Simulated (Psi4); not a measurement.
# C2H7AlO: geometry relaxation (part 1 of 2)

The run: geometry relaxation of C2H7AlO, SMILES [CH3][Al]([CH3])[OH]. Method and program: PBE0/def2-TZVP, RKS, dispersion D4 (Psi4 1.11).

The geometry comes from this level: PBE0-D4/def2-TZVP.

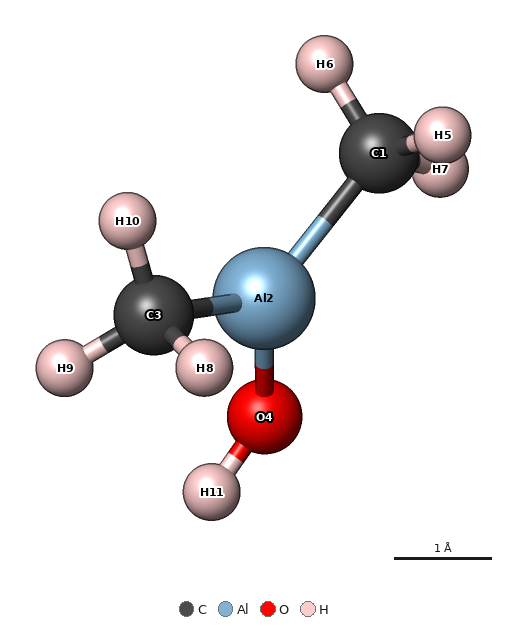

The starting structure (ball-and-stick view, seen at a tilt; atoms are numbered from 1 in the order of the input). Sticks mark near contacts.

Key numbers

| quantity | value |
| --- | --- |
| outcome | converged |
| total energy | −397.930679 hartree |
| dispersion energy | −0.005135 hartree |
| basis functions | 172 |
| HOMO | −7.63 eV |
| LUMO | 0.10 eV |
| dipole moment | 1.32 D |
| hardware | 1 thread of Intel Xeon (Sapphire Rapids), 32 GiB of memory available, shared host |
| wall time | 23 s |
| peak memory | 1.2 GiB |

Input (calc.dat)
```
memory 1600 MB

molecule {
  0 1
  C     -0.015900     1.513700    -1.055700
  Al    -0.229400    -0.242300    -0.246600
  C      0.537500    -0.754200     1.475800
  O     -1.135900    -1.369900    -1.148400
  H      1.037800     1.807200    -1.105000
  H     -0.523000     2.283700    -0.464200
  H     -0.425500     1.548200    -2.067700
  H      1.530400    -1.197100     1.337200
  H     -0.068800    -1.495100     2.004500
  H      0.667000     0.108000     2.136200
  H     -1.308600    -2.259500    -0.845500
}

set geom_maxiter 60

e_tot, wfn = opt('pbe0-d4/def2-TZVP', return_wfn=True)
```

Launched with:
```bash
psi4 calc.dat calc.out -n 1
```

Output
```
Psi4 1.11 release

gradient() will perform analytic gradient computation.

   => Loading Basis Set <=

    Name: DEF2-TZVP
    Role: ORBITAL
    Keyword: BASIS

   => PBE0-D4(BJ,EEQ)ATM: Empirical Dispersion <=

        a1 =       0.400856
        a2 =       5.029288
       alp =      16.000000
        s6 =       1.000000
        s8 =       1.200655
        s9 =       1.000000
        ga =       3.000000
        gc =       2.000000
        wf =       6.000000

         ---------------------------------------------------------
                                   SCF
                              RKS Reference
                        1 Threads,   1525 MiB Core
         ---------------------------------------------------------

  ==> Geometry <==

    Molecular point group: c1
    Full point group: C1

    Geometry (in Angstrom), charge = 0, multiplicity = 1:

       Center              X                  Y                   Z               Mass
    ------------   -----------------  -----------------  -----------------  -----------------
         C            0.216198987555     1.764046194428    -0.799352537618    12.000000000000
         AL           0.002698987555     0.008046194428     0.009747462382    26.981538530000
         C            0.769598987555    -0.503853805572     1.732147462382    12.000000000000
         O           -0.903801012445    -1.119553805572    -0.892052537618    15.994914619570
         H            1.269898987555     2.057546194428    -0.848652537618     1.007825032230
         H           -0.290901012445     2.534046194428    -0.207852537618     1.007825032230
         H           -0.193401012445     1.798546194428    -1.811352537618     1.007825032230
         H            1.762498987555    -0.946753805572     1.593547462382     1.007825032230
         H            0.163298987555    -1.244753805572     2.260847462382     1.007825032230
         H            0.899098987555     0.358346194428     2.392547462382     1.007825032230
         H           -1.076501012445    -2.009153805572    -0.589152537618     1.007825032230

  Running in c1 symmetry.

  Rotational constants: A =      0.19935  B =      0.16598  C =      0.09369 [cm^-1]
  Rotational constants: A =   5976.25528  B =   4975.92339  C =   2808.74894 [MHz]
  Nuclear repulsion =  154.609069676539661

  Charge       = 0
  Multiplicity = 1
  Electrons    = 40
  Nalpha       = 20
  Nbeta        = 20

  ==> Algorithm <==

  SCF Algorithm Type is DF.
  DIIS enabled.
  MOM disabled.
  Fractional occupation disabled.
  Guess Type is SAD.
  Energy threshold   = 1.00e-08
  Density threshold  = 1.00e-08
  Integral threshold = 1.00e-12

  ==> Primary Basis <==

  Basis Set: DEF2-TZVP
    Blend: DEF2-TZVP
    Number of shells: 74
    Number of basis functions: 172
    Number of Cartesian functions: 192
    Spherical Harmonics?: true
    Max angular momentum: 3

  ==> DFT Potential <==

   => LibXC <=

    Version 7.1.2

   => Composite Functional: PBE0-D4BJEEQATM <=

    PBE0-d4bjeeqatm Hyb-GGA Exchange-Correlation Functional

    Deriv               =              1
    GGA                 =           TRUE
    Meta                =          FALSE

    Exchange Hybrid     =           TRUE
    MP2 Hybrid          =          FALSE

   => Exchange Functionals <=

    0.7500   Perdew, Burke & Ernzerhof

   => Exact (HF) Exchange <=

    0.2500               HF

   => Correlation Functionals <=

    1.0000   Perdew, Burke & Ernzerhof

   => LibXC Density Thresholds  <==

    XC_HYB_GGA_XC_PBEH:  1.00E-15

   => Molecular Quadrature <=

    Radial Scheme          =       TREUTLER
    Pruning Scheme         =           NONE
    Nuclear Scheme         =       TREUTLER

    Blocking Scheme        =         OCTREE
    BS radius alpha        =              1
    Pruning alpha          =              1
    Radial Points          =             75
    Spherical Points       =            302
    Total Points           =         238129
    Total Blocks           =           1827
    Max Points             =            256
    Max Functions          =            168
    Weights Tolerance      =       1.00E-15

   => Loading Basis Set <=

    Name: (DEF2-TZVP AUX)
    Role: JKFIT
    Keyword: DF_BASIS_SCF

  ==> Integral Setup <==

  DFHelper Memory: AOs need 0.111 GiB; user supplied 0.298 GiB.
  SCF_SUBTYPE=INCORE selected. In-core MEM_DF algorithm will be used.
  Using in-core AOs.

  ==> MemDFJK: Density-Fitted J/K Matrices <==

    J tasked:                   Yes
    K tasked:                   Yes
    wK tasked:                   No
    Memory [MiB]:               304
    Algorithm:                 Core
    Schwarz Cutoff:           1E-12
    Mask sparsity (%):       3.0016
    Fitting Condition:        1E-10

   => Auxiliary Basis Set <=

  Basis Set: (DEF2-TZVP AUX)
    Blend: DEF2-UNIVERSAL-JKFIT
    Number of shells: 155
    Number of basis functions: 481
    Number of Cartesian functions: 566
    Spherical Harmonics?: true
    Max angular momentum: 4

  Cached 100.0% of DFT collocation blocks in 0.820 [GiB].

  Minimum eigenvalue in the overlap matrix is 1.5978180663E-03.
  Reciprocal condition number of the overlap matrix is 2.2348961610E-04.
    Using symmetric orthogonalization.

  ==> Pre-Iterations <==

  SCF Guess: Superposition of Atomic Densities via on-the-fly atomic UHF (no occupation information).

   -------------------------
    Irrep   Nso     Nmo
   -------------------------
     A        172     172
   -------------------------
    Total     172     172
   -------------------------

  ==> Iterations <==

                           Total Energy        Delta E     RMS |[F,P]|

   @DF-RKS iter SAD:  -396.87186107831843   -3.96872e+02   0.00000e+00
   @DF-RKS iter   1:  -397.24366890219051   -3.71808e-01   7.30986e-03 ADIIS/DIIS
   @DF-RKS iter   2:  -396.73370816305555    5.09961e-01   9.20415e-03 ADIIS/DIIS
   @DF-RKS iter   3:  -397.89482488216481   -1.16112e+00   1.78971e-03 ADIIS/DIIS
   @DF-RKS iter   4:  -397.92701045063001   -3.21856e-02   5.21754e-04 ADIIS/DIIS
   @DF-RKS iter   5:  -397.93066373086248   -3.65328e-03   5.10174e-05 DIIS
   @DF-RKS iter   6:  -397.93067772884103   -1.39980e-05   9.77258e-06 DIIS
   @DF-RKS iter   7:  -397.93067860222970   -8.73389e-07   2.17939e-06 DIIS
   @DF-RKS iter   8:  -397.93067866705309   -6.48234e-08   8.69197e-07 DIIS
   @DF-RKS iter   9:  -397.93067867817456   -1.11215e-08   1.18845e-07 DIIS
   @DF-RKS iter  10:  -397.93067867841489   -2.40334e-10   2.21837e-08 DIIS
   @DF-RKS iter  11:  -397.93067867842308   -8.18545e-12   4.01446e-09 DIIS
  Energy and wave function converged.

  ==> Post-Iterations <==

   Electrons on quadrature grid:
      Ntotal   =   39.9999903443 ; deviation = -9.656e-06

    Orbital Energies [Eh]
    ---------------------

    Doubly Occupied:

       1A    -56.115687     2A    -19.176580     3A    -10.191166
       4A    -10.186961     5A     -4.148988     6A     -2.684121
       7A     -2.676876     8A     -2.675004     9A     -0.987199
      10A     -0.698382    11A     -0.688746    12A     -0.502785
      13A     -0.406691    14A     -0.405015    15A     -0.398056
      16A     -0.396861    17A     -0.370071    18A     -0.327079
      19A     -0.325318    20A     -0.280308

    Virtual:

      21A      0.003500    22A      0.006710    23A      0.051734
      24A      0.067954    25A      0.095577    26A      0.112541
      27A      0.119817    28A      0.127698    29A      0.136458
      30A      0.150875    31A      0.181365    32A      0.193102
      33A      0.206832    34A      0.213385    35A      0.239906
      36A      0.242673    37A      0.260030    38A      0.267420
      39A      0.275859    40A      0.293828    41A      0.303742
      42A      0.328160    43A      0.340802    44A      0.375896
      45A      0.422967    46A      0.439013    47A      0.466213
      48A      0.473471    49A      0.479507    50A      0.486965
      51A      0.495166    52A      0.527160    53A      0.553698
      54A      0.557449    55A      0.586016    56A      0.633006
      57A      0.668363    58A      0.686611    59A      0.707253
      60A      0.751957    61A      0.758532    62A      0.777394
      63A      0.794259    64A      0.804676    65A      0.810691
      66A      0.827588    67A      0.839868    68A      0.880351
      69A      0.897903    70A      0.929347    71A      0.979910
      72A      0.999768    73A      1.018418    74A      1.051896
      75A      1.114050    76A      1.146688    77A      1.155481
      78A      1.178675    79A      1.185215    80A      1.243830
      81A      1.303320    82A      1.408155    83A      1.509470
      84A      1.520611    85A      1.553311    86A      1.559259
      87A      1.586512    88A      1.592629    89A      1.610461
      90A      1.636424    91A      1.652542    92A      1.756412
      93A      1.813345    94A      1.872128    95A      1.904333
      96A      1.914299    97A      1.946867    98A      1.955462
      99A      1.988284   100A      2.048928   101A      2.081535
     102A      2.096607   103A      2.107478   104A      2.150492
     105A      2.168436   106A      2.188256   107A      2.261037
     108A      2.290848   109A      2.316910   110A      2.368083
     111A      2.393670   112A      2.401930   113A      2.411808
     114A      2.421447   115A      2.443377   116A      2.540418
     117A      2.544558   118A      2.603261   119A      2.605948
     120A      2.620374   121A      2.647769   122A      2.734055
     123A      2.768296   124A      2.826082   125A      2.891801
     126A      2.924518   127A      2.988185   128A      3.146782
     129A      3.156150   130A      3.191822   131A      3.201543
     132A      3.226144   133A      3.238950   134A      3.269297
     135A      3.298684   136A      3.307955   137A      3.328126
     138A      3.349887   139A      3.419645   140A      3.497041
     141A      3.556636   142A      3.568149   143A      3.588101
     144A      3.602278   145A      3.635651   146A      3.675399
     147A      3.890878   148A      4.269376   149A      4.273622
     150A      4.285562   151A      4.302934   152A      4.363653
     153A      4.384151   154A      5.167496   155A      5.185481
     156A      5.199201   157A      5.216629   158A      5.462912
     159A      5.513425   160A      6.304513   161A      6.422190
     162A      6.573336   163A      6.595835   164A      6.776098
     165A      7.100261   166A      8.263671   167A      9.292487
     168A      9.703194   169A      9.803309   170A     22.250164
     171A     22.296516   172A     43.553537

    Final Occupation by Irrep:
              A
    DOCC [    20 ]
    NA   [    20 ]
    NB   [    20 ]

  @DF-RKS Final Energy:  -397.93067867842308

   => Energetics <=

    Nuclear Repulsion Energy =            154.6090696765396615
    One-Electron Energy =                -855.9492893294240048
    Two-Electron Energy =                 334.1065363922804750
    DFT Exchange-Correlation Energy =     -30.6918607932720668
    Empirical Dispersion Energy =          -0.0051346245471463
    VV10 Nonlocal Energy =                  0.0000000000000000
    Total Energy =                       -397.9306786784230781

Computation Completed

Properties will be evaluated at   0.000000,   0.000000,   0.000000 [a0]

Properties computed using the SCF density matrix

 Multipole Moments:

 ------------------------------------------------------------------------------------
     Multipole            Electronic (a.u.)      Nuclear  (a.u.)        Total (a.u.)
 ------------------------------------------------------------------------------------

 L = 1.  Multiply by 2.5417464519 to convert [e a0] to [Debye]
 Dipole X            :         -2.2047189            2.3686952            0.1639762
 Dipole Y            :         -2.5756505            2.3756650           -0.1999855
 Dipole Z            :         -2.1538831            2.6021500            0.4482669
 Magnitude           :                                                    0.5175187

 ------------------------------------------------------------------------------------

	total time  =         16 seconds =       0.27 minutes

         ------------------------------------------------------------
                                   SCF GRAD
         ------------------------------------------------------------

  ==> Geometry <==

    Molecular point group: c1
    Full point group: C1

    Geometry (in Angstrom), charge = 0, multiplicity = 1:
```
